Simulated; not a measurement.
## Electronic structure of C₂H₇B₂ (SMILES [BH+]CBC) (charge +1) in real space

Input

```
crystal:
  periodic: [false, false, false]
  atoms:
    - symbol: C
      position_ang: [-0.099083, -0.164753, -2.542684]
    - symbol: C
      position_ang: [-0.828835, 1.391220, -0.375300]
    - symbol: B
      position_ang: [-0.073982, -1.601422, -2.476463]
    - symbol: B
      position_ang: [-0.252361, 0.072365, -0.919486]
    - symbol: H
      position_ang: [-0.779856, 0.394914, -3.202489]
    - symbol: H
      position_ang: [0.951959, 0.191200, -2.688879]
    - symbol: H
      position_ang: [-0.053495, -2.775282, -2.307446]
    - symbol: H
      position_ang: [0.101264, -0.822931, -0.186585]
    - symbol: H
      position_ang: [-1.843573, 1.114047, -0.008975]
    - symbol: H
      position_ang: [-0.940634, 2.212615, -1.095415]
    - symbol: H
      position_ang: [-0.292993, 1.727909, 0.527600]
basis:
  gaussian: {orbitals: def2-TZVPD}
hamiltonian: {xc: {name: PBE0}}
output: {forces: true, orbitals: {seedname: orbitals}}
total_charge: 1
```

Launched as:

```sh
dft run input.yaml --threads 2 --pin off --max-ram 4350MiB --events-out events.jsonl --progress --plain --runs-dir runs
```

Geometry: B3LYP-D3(BJ)/def2-SVP.

Theory: isolated molecule in a Gaussian basis; Kohn-Sham density functional theory, functional PBE0.

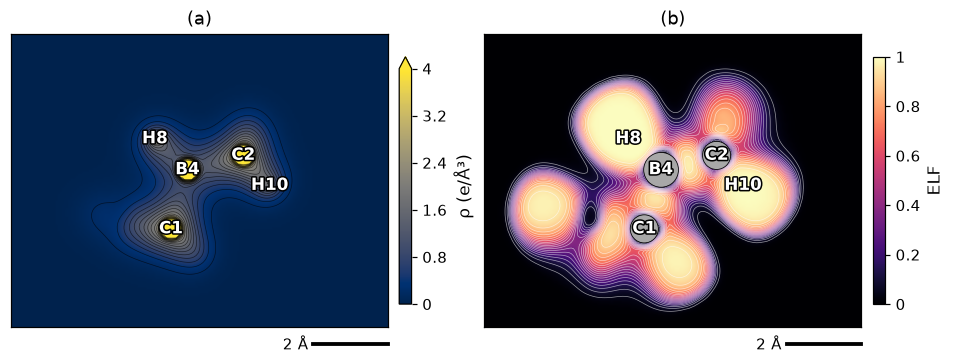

Figure 1. (a) total electron density; (b) electron localisation function on the plane of atoms C2, B4 and H8. Grey discs cover the atomic cores in the ELF map.

> What does the map show?

The section cuts through C, B and H sites. C–H (1.10 Å): ρ at the midpoint is about 2 e/Å³; the ELF climbs to about 1 towards the hydrogen, as it does in any bond to H: an ordinary covalent bond to hydrogen. C–B (1.54 Å): the density is about 1.5 e/Å³ at the midpoint; the ELF peaks at about 0.95 between the atoms (a covalent bond). C–B (1.65 Å): ρ is about 1.1 e/Å³ halfway; the ELF peaks at about 0.95 between the atoms: a shared electron pair. B–H (1.21 Å): the density is about 1.3 e/Å³ at the midpoint; the ELF climbs to about 1 towards the hydrogen; a covalent bond by its length.

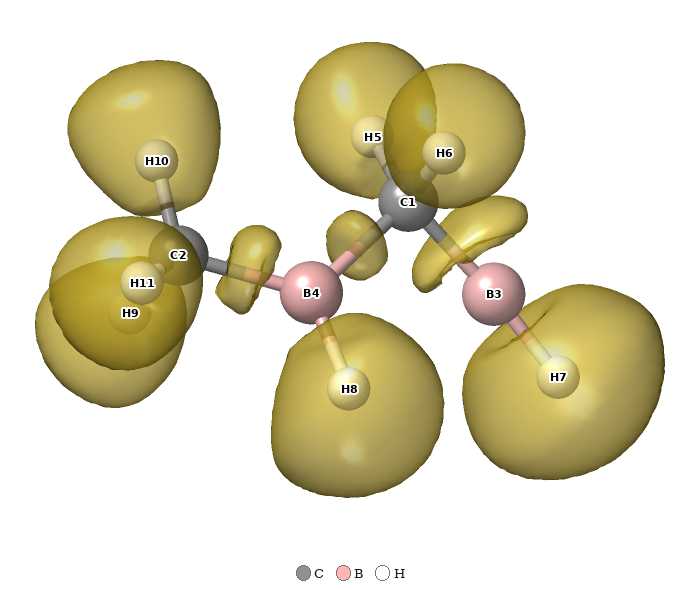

Figure 2. Isosurface of the ELF at 0.85 (yellow), seen at a tilt. Only the valence region is drawn (cores and ρ < 0.01 e/Å³ removed).

> Describe the localisation domains.

The ELF exceeds this value in three regions between bonded B–C atoms (shared pairs) and seven regions around hydrogen nuclei. Along the contacts the grid gives the following. C–B (1.44 Å): the ELF peaks at about 0.95 between the atoms: localised, covalent bonding.

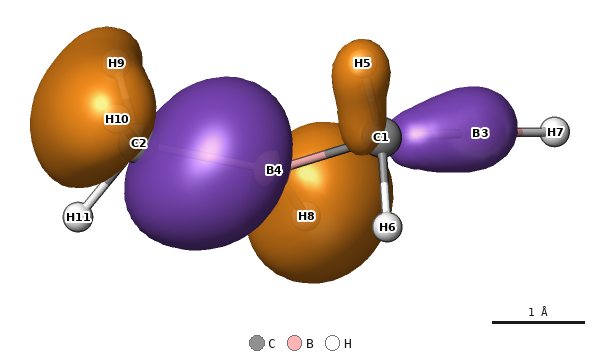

Figure 3. The HOMO−1 at ±0.15 Å⁻³ᐟ² (orange and purple are the two phases), seen from one side.

> Describe this orbital and give its energy.

It lies mainly on C2 (about 35 %), B4 (about 25 %), H8 (about 15 %) and H10 (about 5 %). Its energy is −14.60 eV.

The run behind this (11 atoms in its input) needed 5.4 s of wall time on 2 threads of Arm Neoverse V1. The host was shared, and the program was a development build.
